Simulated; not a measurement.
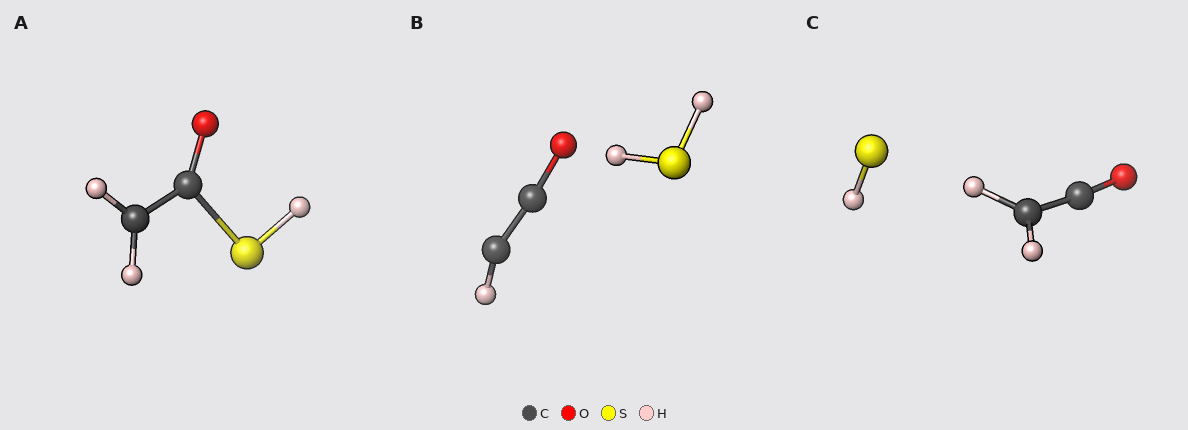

3 stationary structures of one formula. State: charge −1, singlet. Geometries: PBE-D4/def2-SVPD. Electronic energies: PBE-D4/def2-SVPD, without zero-point energy. No frequency run is at hand to confirm each as a minimum. Each is one conformer, not always the lowest.

### Which is lowest in energy, and by how much?

A is lowest (C1); C lies 0.353 eV above it (C1), B lies 1.139 eV above it (C1).

Timing: 3 timed runs behind this (inputs of 7 atoms) took 23 to 60 s of wall time each, on 2 threads of Arm Neoverse V2. The hosts were shared, and the program was a development build.
